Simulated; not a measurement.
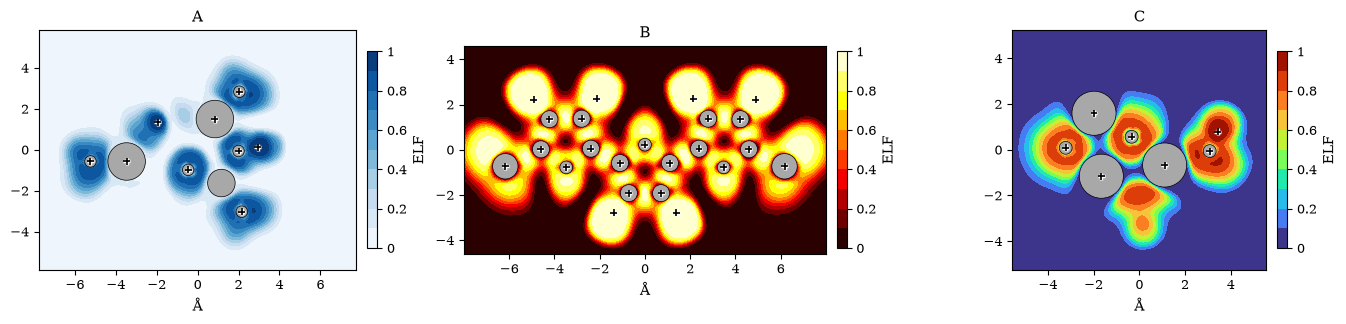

The ELF of 3 systems, each on a plane through atoms (crosses mark nuclei in the plane; grey discs cover the cores).

Level of theory: RKS PBE0-D4/def2-TZVP.

System 1: H₄Mg₅O₇, the plane of atoms Mg3, Mg2 and Mg4. Geometry: PBE-D4/def2-SVP; not at a stationary point (largest force 1.0 eV/Å).

```xyz
16

Mg   -0.3172    0.7698    1.2910
Mg    1.7957    0.5660   -0.5989
Mg   -0.4315   -1.1325   -0.8524
Mg   -0.0076    2.6703   -0.6791
Mg    1.7451    2.5142    1.2812
O     1.4562   -1.2950   -1.3390
O    -2.2237   -2.1722   -0.8441
O    -0.3602    0.7660   -0.8300
O     1.9510    2.5600   -0.6937
O    -1.1043   -1.1229    1.1481
O     1.6653    0.5708    1.3967
O    -0.2238    2.7718    1.2704
H     2.0694   -2.0439   -1.2780
H    -3.0477   -1.8350   -1.2410
H    -2.1943   -1.8571    0.1341
H    -0.7723   -1.7304    1.8350
```

System 2: C₁₂H₈O₃S₂, the plane of atoms C12, C13 and O15. Geometry: PBE-D4/def2-SVP.

```yaml
atoms:
  - { symbol: S, position_ang: [6.2076, 0.1236, -0.1425] }
  - { symbol: C, position_ang: [4.5554, -0.2455, -0.5842] }
  - { symbol: C, position_ang: [4.0278, -0.8147, -1.7291] }
  - { symbol: C, position_ang: [2.6082, -0.7286, -1.6104] }
  - { symbol: C, position_ang: [2.3596, -0.1213, -0.3879] }
  - { symbol: C, position_ang: [1.1559, 0.2140, 0.3168] }
  - { symbol: C, position_ang: [0.9241, 0.8009, 1.5537] }
  - { symbol: C, position_ang: [-0.4884, 0.8852, 1.6990] }
  - { symbol: C, position_ang: [-1.0337, 0.3450, 0.5419] }
  - { symbol: C, position_ang: [-2.3861, 0.1634, 0.0988] }
  - { symbol: C, position_ang: [-2.9453, -0.3856, -1.0464] }
  - { symbol: C, position_ang: [-4.3595, -0.3044, -0.8749] }
  - { symbol: C, position_ang: [-4.5758, 0.2961, 0.3524] }
  - { symbol: S, position_ang: [-6.0496, 0.8410, 1.1214] }
  - { symbol: O, position_ang: [-3.3719, 0.5949, 0.9446] }
  - { symbol: O, position_ang: [-0.0345, -0.0676, -0.2997] }
  - { symbol: O, position_ang: [3.5399, 0.1905, 0.2321] }
  - { symbol: H, position_ang: [6.2131, -0.5398, 1.0544] }
  - { symbol: H, position_ang: [4.6075, -1.2509, -2.5493] }
  - { symbol: H, position_ang: [1.8506, -1.0812, -2.3172] }
  - { symbol: H, position_ang: [1.6952, 1.1279, 2.2583] }
  - { symbol: H, position_ang: [-1.0564, 1.2924, 2.5412] }
  - { symbol: H, position_ang: [-2.3922, -0.8070, -1.8917] }
  - { symbol: H, position_ang: [-5.1397, -0.6524, -1.5599] }
  - { symbol: H, position_ang: [-5.9117, 0.1242, 2.2788] }
```

System 3: Ga₄H₁₂O₁₂, the plane of atoms O14, Ga3 and O16. Geometry: r2SCAN-D4/def2-SVP.

```xyz
28

Ga    0.3288    0.5332    1.1987
Ga    1.4131    2.2080   -0.9316
Ga    0.2487   -2.4002   -0.3633
Ga   -2.3128   -0.5601    0.2433
O     0.3181    1.6252   -2.2863
O     0.3316    2.4744    0.6319
O     2.5265    3.5154   -1.4126
O     0.9556    0.6469    2.9032
O    -4.0521   -0.4760   -0.1211
O    -0.8192    0.1920   -0.5221
O    -1.6479    0.2353    1.8032
O     1.9119    0.6311   -0.0505
O     1.2106   -1.5365   -1.6462
O    -1.6871   -2.2768   -0.2565
O     0.5039   -1.4492    1.2357
O     0.5097   -4.1627   -0.1701
H     0.2731    2.1637   -3.0845
H    -0.5053    2.9524    0.5778
H     3.1851    3.7266   -0.7391
H     1.3470    1.5088    3.0878
H    -4.4983    0.2595    0.3172
H    -0.6613    0.7212   -1.3513
H    -1.6611   -0.1542    2.6881
H     1.9098   -0.1723   -0.6326
H     0.6934   -0.8772   -2.1338
H    -2.1502   -3.1083   -0.0860
H     1.1660   -1.7094    1.8907
H     1.1624   -4.5109   -0.7899
```

**Which map belongs to which system?**

Panel A is system 3, Ga₄H₁₂O₁₂: the plane holds Ga, O and H. Ga–O (1.78 Å): the ELF peaks at about 0.85 in the valence shell of O, 0.6 Å from its nucleus, and is about 0.25 at the midpoint. Panel B is system 2, C₁₂H₈O₃S₂: the plane holds S, C, O and H. C–O (1.37 Å): the ELF peaks at about 0.90 between the atoms; a shared but strongly polarised pair. Panel C is system 1, H₄Mg₅O₇: the plane holds Mg, O and H. Mg–O (1.90 Å): the ELF peaks at about 0.85 in the valence shell of O, 0.7 Å from its nucleus, and is about 0.20 at the midpoint; a largely ionic contact.

Time and hardware: 3 timed runs behind this (PBE0-D4/def2-TZVP single point; inputs of 16 to 28 atoms) took 4.9 to 12 s of wall time each, on one NVIDIA H100 GPU, with 2 threads of AMD EPYC 7R13. Launch command: `dft run in.yaml --threads 2 --pin off --events-out ev --progress --plain --max-ram 32768MiB --backend cuda --devices 0, --max-vram 18GiB`. The hosts and some GPUs were shared with other jobs. The program was a development build.
